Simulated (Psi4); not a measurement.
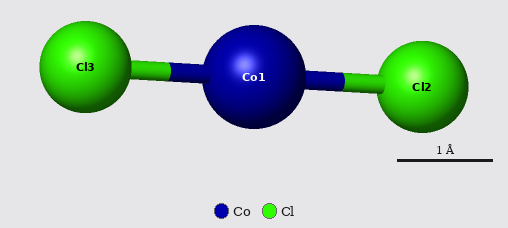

*The structure (ball-and-stick view, seen at a tilt; atoms are numbered from 1 in the order of the input). Sticks mark near contacts.*

# Run report: CoCl2, single-point calculation

System: CoCl2, multiplicity 4.
Method: HF/def2-TZVP, UHF (Psi4 1.11).

The geometry comes from this level: GFN2-xTB.

**Output**
```
Psi4 1.11 release

   => Loading Basis Set <=

    Name: DEF2-TZVP
    Role: ORBITAL
    Keyword: BASIS

         ---------------------------------------------------------
                                   SCF
                              UHF Reference
                        1 Threads,   1525 MiB Core
         ---------------------------------------------------------

  ==> Geometry <==

    Molecular point group: c1
    Full point group: Cs

    Geometry (in Angstrom), charge = 0, multiplicity = 4:

       Center              X                  Y                   Z               Mass
    ------------   -----------------  -----------------  -----------------  -----------------
         CO          -0.000162897007     0.000189945424    -0.000000000000    58.933194290000
         CL           0.022410896996     1.947149100780     0.000000000000    34.968852682000
         CL          -0.022136365800    -1.947469216819    -0.000000000000    34.968852682000

  Running in c1 symmetry.

  Rotational constants: A = 5697908.68622  B =      0.06356  C =      0.06356 [cm^-1]
  Rotational constants: A = 170819005050.22827  B =   1905.36940  C =   1905.36937 [MHz]
  Nuclear repulsion =  288.713282537867372

  Charge       = 0
  Multiplicity = 4
  Electrons    = 61
  Nalpha       = 32
  Nbeta        = 29

  ==> Algorithm <==

  SCF Algorithm Type is PK.
  DIIS enabled.
  MOM disabled.
  Fractional occupation disabled.
  Guess Type is SAD.
  Energy threshold   = 1.00e-03
  Density threshold  = 1.00e-03
  Integral threshold = 1.00e-12

  ==> Primary Basis <==

  Basis Set: DEF2-TZVP
    Blend: DEF2-TZVP
    Number of shells: 41
    Number of basis functions: 119
    Number of Cartesian functions: 136
    Spherical Harmonics?: true
    Max angular momentum: 3

  ==> Integral Setup <==

  Using in-core PK algorithm.
   Calculation information:
      Number of atoms:                   3
      Number of AO shells:              41
      Number of primitives:             90
      Number of atomic orbitals:       136
      Number of basis functions:       119

      Integral cutoff                 1.00e-12
      Number of threads:                 1

  Performing in-core PK
  Using 50986740 doubles for integral storage.
  We computed 291712 shell quartets total.
  Whereas there are 371091 unique shell quartets.

  ==> DiskJK: Disk-Based J/K Matrices <==

    J tasked:                  Yes
    K tasked:                  Yes
    wK tasked:                  No
    Memory [MiB]:             1144
    Schwarz Cutoff:          1E-12

  Minimum eigenvalue in the overlap matrix is 3.0394234269E-03.
  Reciprocal condition number of the overlap matrix is 7.5620331227E-04.
    Using symmetric orthogonalization.

  ==> Pre-Iterations <==

  SCF Guess: Superposition of Atomic Densities via on-the-fly atomic UHF (no occupation information).

   -------------------------
    Irrep   Nso     Nmo
   -------------------------
     A        119     119
   -------------------------
    Total     119     119
   -------------------------

  ==> Iterations <==

                        Total Energy        Delta E     RMS |[F,P]|

   @UHF iter SAD: -2298.69115410461791   -2.29869e+03   0.00000e+00
   @UHF iter   1: -2295.32596252231269    3.36519e+00   3.71752e-02 ADIIS/DIIS
   @UHF iter   2: -2272.95412147928801    2.23718e+01   6.21599e-02 ADIIS/DIIS
   @UHF iter   3: -2300.04936576273849   -2.70952e+01   9.82276e-03 ADIIS/DIIS
   @UHF iter   4: -2300.27500997041125   -2.25644e-01   5.95721e-03 ADIIS/DIIS
   @UHF iter   5: -2300.42012266471556   -1.45113e-01   2.88245e-03 ADIIS/DIIS
   @UHF iter   6: -2300.47935395746572   -5.92313e-02   6.00113e-04 ADIIS/DIIS
   @UHF iter   7: -2300.48272579549894   -3.37184e-03   2.13171e-04 ADIIS/DIIS
   @UHF iter   8: -2300.48391529037326   -1.18949e-03   1.19393e-04 ADIIS/DIIS
   @UHF iter   9: -2300.48402394780305   -1.08657e-04   4.78572e-05 DIIS
  Energy and wave function converged.

  ==> Post-Iterations <==

   @Spin Contamination Metric:   1.840105962E-02
   @S^2 Expected:                3.750000000E+00
   @S^2 Observed:                3.768401060E+00
   @S   Expected:                1.500000000E+00
   @S   Observed:                1.500000000E+00

    Orbital Energies [Eh]
    ---------------------

    Alpha Occupied:

       1A   -283.089654     2A   -104.809973     3A   -104.809960
       4A    -34.947223     5A    -30.244798     6A    -30.179218
       7A    -30.172412     8A    -10.543925     9A    -10.543896
      10A     -8.010216    11A     -8.010190    12A     -8.010177
      13A     -8.010151    14A     -8.009837    15A     -8.009809
      16A     -4.695626    17A     -3.317065    18A     -3.161458
      19A     -3.146830    20A     -1.110335    21A     -1.080162
      22A     -0.809196    23A     -0.803449    24A     -0.798448
      25A     -0.677925    26A     -0.677916    27A     -0.513185
      28A     -0.504513    29A     -0.484616    30A     -0.483982
      31A     -0.455324    32A     -0.454656

    Alpha Virtual:

      33A      0.072398    34A      0.183997    35A      0.187960
      36A      0.252454    37A      0.252576    38A      0.260891
      39A      0.346134    40A      0.358250    41A      0.369811
      42A      0.371131    43A      0.496330    44A      0.496709
      45A      0.502979    46A      0.503416    47A      0.559219
      48A      0.620478    49A      0.626118    50A      0.626118
      51A      0.650430    52A      0.680760    53A      0.680760
      54A      0.758015    55A      0.759109    56A      0.819955
      57A      0.842502    58A      0.843348    59A      1.104816
      60A      1.104933    61A      1.255705    62A      1.288829
      63A      1.291899    64A      1.298068    65A      1.777123
      66A      1.901663    67A      2.005805    68A      2.013107
      69A      2.085515    70A      2.085516    71A      2.128708
      72A      2.128708    73A      2.172981    74A      2.173484
      75A      2.231783    76A      2.248575    77A      2.273769
      78A      2.274090    79A      2.382930    80A      2.382931
      81A      2.405087    82A      2.405894    83A      2.405894
      84A      2.405986    85A      2.405986    86A      2.425242
      87A      2.425242    88A      2.474364    89A      2.477310
      90A      2.553468    91A      2.553947    92A      2.592225
      93A      2.592468    94A      2.598665    95A      2.796322
      96A      2.797469    97A      3.442598    98A      3.492985
      99A      3.762441   100A      4.196909   101A      4.197131
     102A      4.223989   103A      4.229166   104A      4.594581
     105A      5.103450   106A      5.103774   107A      5.149820
     108A      5.156585   109A      5.175988   110A      5.176197
     111A      5.391135   112A     11.467890   113A     11.468023
     114A     11.523311   115A     11.523447   116A     11.686563
     117A     12.110471   118A     25.712824   119A     25.760781

    Beta Occupied:

       1A   -283.086632     2A   -104.809222     3A   -104.809208
       4A    -34.844539     5A    -30.098801     6A    -30.098745
       7A    -30.098172     8A    -10.543254     9A    -10.543226
      10A     -8.010835    11A     -8.010808    12A     -8.007885
      13A     -8.007871    14A     -8.007862    15A     -8.007848
      16A     -4.419324    17A     -2.917354    18A     -2.908931
      19A     -2.814105    20A     -1.094842    21A     -1.073594
      22A     -0.570564    23A     -0.545823    24A     -0.541791
      25A     -0.500860    26A     -0.480273    27A     -0.479838
      28A     -0.470923    29A     -0.470748

    Beta Virtual:

      30A      0.020718    31A      0.168299    32A      0.174887
      33A      0.188660    34A      0.211251    35A      0.211603
      36A      0.258965    37A      0.259328    38A      0.304802
      39A      0.365712    40A      0.373042    41A      0.412892
      42A      0.415005    43A      0.495972    44A      0.496330
      45A      0.529083    46A      0.530411    47A      0.559795
      48A      0.632222    49A      0.632224    50A      0.656606
      51A      0.667678    52A      0.687111    53A      0.687113
      54A      0.764765    55A      0.765122    56A      0.851507
      57A      0.875738    58A      0.876836    59A      1.136613
      60A      1.137419    61A      1.276377    62A      1.305597
      63A      1.384416    64A      1.388249    65A      1.846522
      66A      1.962646    67A      2.059697    68A      2.062438
      69A      2.088998    70A      2.088998    71A      2.131627
      72A      2.131627    73A      2.173353    74A      2.173662
      75A      2.231915    76A      2.248879    77A      2.272300
      78A      2.272602    79A      2.384494    80A      2.384495
      81A      2.410327    82A      2.410327    83A      2.410414
      84A      2.410414    85A      2.421761    86A      2.427360
      87A      2.427383    88A      2.495091    89A      2.495868
      90A      2.559615    91A      2.559876    92A      2.597320
      93A      2.597442    94A      2.599174    95A      2.802784
      96A      2.803651    97A      3.518783    98A      3.540028
      99A      3.781205   100A      4.258214   101A      4.259071
     102A      4.406683   103A      4.413153   104A      4.757205
     105A      5.241913   106A      5.241936   107A      5.307247
     108A      5.307776   109A      5.387472   110A      5.388931
     111A      5.610042   112A     11.470145   113A     11.470219
     114A     11.525568   115A     11.525646   116A     11.686618
     117A     12.110043   118A     25.713952   119A     25.761820

    Final Occupation by Irrep:
              A
    DOCC [    29 ]
    SOCC [     3 ]
    NA   [    32 ]
    NB   [    29 ]

  @UHF Final Energy: -2300.48402394780305

   => Energetics <=

    Nuclear Repulsion Energy =            288.7132825378673715
    One-Electron Energy =               -3761.4911270925358622
    Two-Electron Energy =                1172.2938206068652107
    Total Energy =                      -2300.4840239478030526

  UHF NO Occupations:
  HONO-2 :   30  A 1.0000000
  HONO-1 :   31  A 1.0000000
  HONO-0 :   32  A 1.0000000
  LUNO+0 :   33  A 0.0034471
  LUNO+1 :   34  A 0.0012148
  LUNO+2 :   35  A 0.0011868
  LUNO+3 :   36  A 0.0011664

Computation Completed

Properties will be evaluated at   0.000000,   0.000000,   0.000000 [a0]

Properties computed using the SCF density matrix

 Multipole Moments:

 ------------------------------------------------------------------------------------
     Multipole            Electronic (a.u.)      Nuclear  (a.u.)        Total (a.u.)
 ------------------------------------------------------------------------------------

 L = 1.  Multiply by 2.5417464519 to convert [e a0] to [Debye]
 Dipole X            :         -0.0009599            0.0005080           -0.0004519
 Dipole Y            :          0.0019349           -0.0005923            0.0013426
 Dipole Z            :          0.0000005            0.0000000            0.0000005
 Magnitude           :                                                    0.0014166

 ------------------------------------------------------------------------------------

	total time  =          4 seconds =       0.07 minutes

  Variable Map:
  ----------------------------------------------------------------------------
  "CURRENT ENERGY"           =>   -2300.484023947803
  "CURRENT REFERENCE ENERGY" =>   -2300.484023947803
  "DD SOLVATION ENERGY"      =>       0.000000000000
  "HF KINETIC ENERGY"        =>    2301.313703900864
  "HF POTENTIAL ENERGY"      =>   -4601.797727848667
  "HF TOTAL ENERGY"          =>   -2300.484023947803
  "HF VIRIAL RATIO"          =>       1.999639475508
  "NUCLEAR REPULSION ENERGY" =>     288.713282537867
  "ONE-ELECTRON ENERGY"      =>   -3761.491127092536
  "PCM POLARIZATION ENERGY"  =>       0.000000000000
  "PE ENERGY"                =>       0.000000000000
  "SCF ITERATION ENERGY"     =>   -2300.484023947803
  "SCF ITERATIONS"           =>       9.000000000000
  "SCF TOTAL ENERGY"         =>   -2300.484023947803
  "TWO-ELECTRON ENERGY"      =>    1172.293820606865

  Array Variable Map:
  ----------------------------------------------------------------------------
  "CURRENT DIPOLE"           =>      -0.000451917011 ... 0.000000544286 1 by 3
  "SCF DIPOLE"               =>      -0.000451917011 ... 0.000000544286 1 by 3
  "SCF TOTAL ENERGIES"       =>   -2298.691154104618 ... -2300.484023947803 1 by 10

    Psi4 run time: 0:00:04.97
```

This output came from the following input.

**Input (calc.inp)**
```
memory 1.6 GB

molecule system {
  0 4
  Co     0.000170     0.000100     0.000230
  Cl    -0.014970    -0.018740     1.947170
  Cl     0.014790     0.018640    -1.947410
  units angstrom
  symmetry c1
}

set globals {
  reference     uhf
  puream        true
  scf_type      pk
  d_convergence 0.001
  e_convergence 0.001
  maxiter       150
}

e_tot, wfn = energy("hf/def2-TZVP", return_wfn=True)
print_variables()
```

Run as:
```bash
psi4 -n 1 calc.inp calc.out
```

**Results in brief**

- outcome: converged
- total energy: −2300.484024 hartree
- basis functions: 119
- ⟨S²⟩: 3.768
- dipole moment: 0.00 D
- hardware: 1 thread of Intel Xeon (Sapphire Rapids), 64 GiB of memory available, shared host
- wall time: 6.3 s
- peak memory: 0.61 GiB

**Notes**

Settings noted for this run: scf_conv set to 0.001 (from 0.01). These settings are looser than, or depart from, a standard set-up, so the numbers are not reference values for this system.
